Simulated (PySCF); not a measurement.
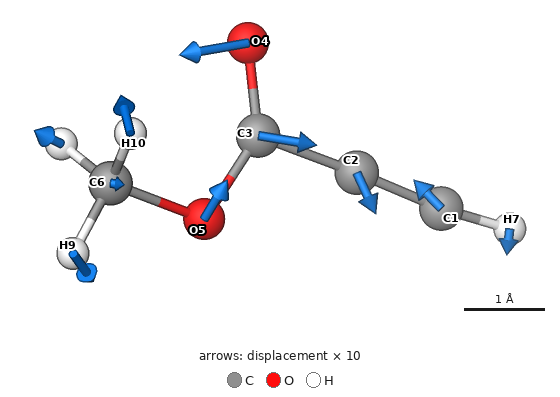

This is a relaxation of C4H4O2. The starting structure is drawn; blue arrows show the displacements, 10 times their true length. The two geometries are superimposed by the best rigid fit.

Style: ball-and-stick. Shown at a tilt.

The start comes from MMFF94s. Its atoms were then displaced at random by about 0.03 Å.

All numbers below come from PBE0-D3(BJ)/def2-SVP geometry optimisation, gas phase in PySCF. 

What did the optimiser do to the structure, and how much energy did it gain?

An O atom moves most after the best rigid fit: 0.10 Å. Largest moves by element: O 0.10 Å, C 0.08 Å, H 0.07 Å. Near-neighbour distances that change, for instance: C–C 1.284 → 1.210 Å, C–H 1.031 → 1.075 Å, C–C 1.484 → 1.453 Å, C–O 1.175 → 1.202 Å. Among the angles between lasting bonds that change: O–C–O 136.0° → 124.6°, C–C–O 114.2° → 124.2°, H–C–H 103.9° → 110.4°. After 8 geometry steps the energy has fallen by 0.702 eV.

The PBE0-D3(BJ)/def2-SVP geometry optimisation behind this (10 atoms in its input) took 27 s on one thread of Intel Xeon Platinum 8488C, with a peak memory of 0.41 GiB. The host was shared with other jobs, which can slow a run.
